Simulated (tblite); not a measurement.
**Mg12S12: frequency calculation**

The run: frequency calculation of Mg12S12 (2x3x4 MgS rock-salt block). Method and program: GFN1-xTB harmonic vibrations, gas phase (tblite 0.8.0).

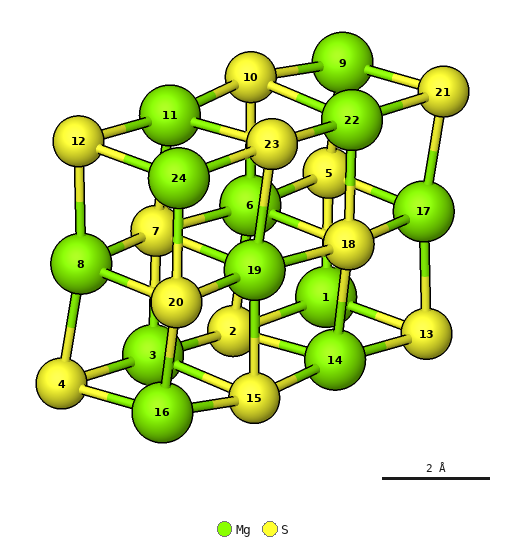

The structure as given in the input (ball-and-stick view, seen at a tilt; atoms are numbered from 1 in the order of the input). Sticks mark near contacts.

Input file
```
{"job": {"kind": "ir", "xc": "GFN1-xTB", "basis": "xTB"}, "charge": 0, "multiplicity": 1}
Mg    -1.061937    -2.367138    -3.500247
S     -1.305239    -2.566477    -1.155834
Mg    -1.164391    -2.421694     1.276742
S     -1.294613    -2.448528     3.717940
S     -1.378946    -0.000522    -3.688268
Mg    -1.164824     0.000329    -1.236997
S     -1.381375     0.000051     1.178803
Mg    -1.116552    -0.000041     3.598781
Mg    -1.063323     2.368424    -3.500099
S     -1.306643     2.566805    -1.155219
Mg    -1.165594     2.422068     1.276704
S     -1.295631     2.448698     3.718278
S      1.295289    -2.447793    -3.717946
Mg     1.165163    -2.420956    -1.276271
S      1.306025    -2.565905     1.155560
Mg     1.062569    -2.367313     3.500556
Mg     1.115887     0.001198    -3.598407
S      1.380929     0.000825    -1.178298
Mg     1.164135     0.000780     1.237315
S      1.378434     0.000962     3.688695
S      1.293864     2.449601    -3.717521
Mg     1.163602     2.422796    -1.276628
S      1.304718     2.567383     1.156395
Mg     1.061411     2.368305     3.500499
```

The first line tells a small driver script what to run in tblite; the rest is the geometry in Å.

Command:
```bash
OMP_NUM_THREADS=2 python <driver script> task.json out
```

Output
```
mode    cm-1     km/mol
  1      59.4      0.11
  2      66.8      0.41
  3      86.5      0.36
  4      88.8      0.00
  5      89.8      0.81
  6      97.2      0.00
  7     107.5      0.00
  8     113.0      0.00
  9     117.4      0.20
 10     119.6      0.00
 11     121.4      0.00
 12     121.7      1.27
 13     122.8      0.28
 14     127.7      0.00
 15     127.8      0.00
 16     136.8      0.00
 17     141.4      2.95
 18     144.5      0.00
 19     151.6      0.00
 20     152.9      0.00
 21     158.7      0.10
 22     160.4      0.02
 23     164.8      1.66
 24     166.3      4.60
 25     170.4      0.00
 26     172.8      0.00
 27     176.5      0.00
 28     180.4      3.57
 29     181.4      0.60
 30     185.8      0.00
 31     188.9     36.67
 32     189.3      0.01
 33     190.5      2.58
 34     191.3      0.00
 35     205.0     18.23
 36     205.9      0.00
 37     216.3      0.22
 38     217.0     38.37
 39     217.6      0.02
 40     221.7     27.71
 41     224.5     27.60
 42     232.8      0.00
 43     244.4      0.00
 44     251.1      3.65
 45     253.0      0.00
 46     265.3     56.15
 47     269.2      0.00
 48     271.9     15.86
 49     276.5      0.03
 50     277.1    102.96
 51     284.2      0.00
 52     288.5      6.50
 53     289.0      0.04
 54     305.2    255.51
 55     311.9     60.33
 56     314.2      0.01
 57     322.4      0.00
 58     326.5      0.03
 59     331.7    258.21
 60     335.3     12.69
 61     337.8      0.01
 62     344.2      0.01
 63     344.5      3.36
 64     349.4    523.40
 65     363.2      0.01
 66     368.6    793.51
```

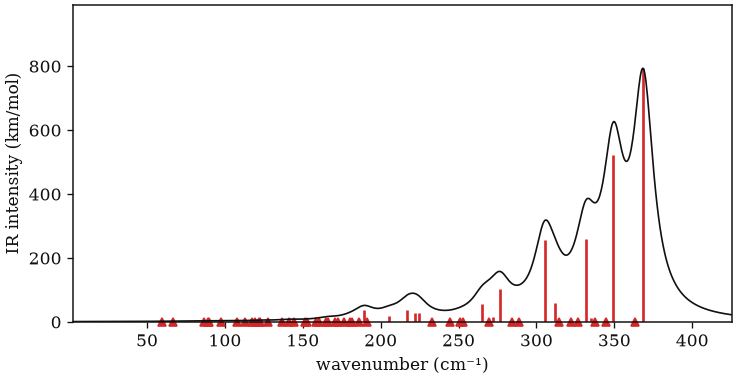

Harmonic infrared spectrum, unscaled: sticks (degenerate modes added up, dark ones marked on the axis) with a Lorentzian envelope of 16 cm⁻¹ full width, scaled to the tallest stick. 66 modes from 59 to 369 cm⁻¹, none imaginary. The strongest line is at 369 cm⁻¹ (794 km/mol).

Results in brief

| quantity | value |
| --- | --- |
| outcome | converged |
| total energy | −1463.4247 eV |
| zero-point energy | 19.7820 kcal/mol |
| hardware | 2 CPU threads, shared host |
| wall time | 8.5 s (CPU time 12 s) |
| peak memory | 0.16 GiB |

Hardware: 2 threads of Arm Neoverse N1. The machine was shared with other jobs.
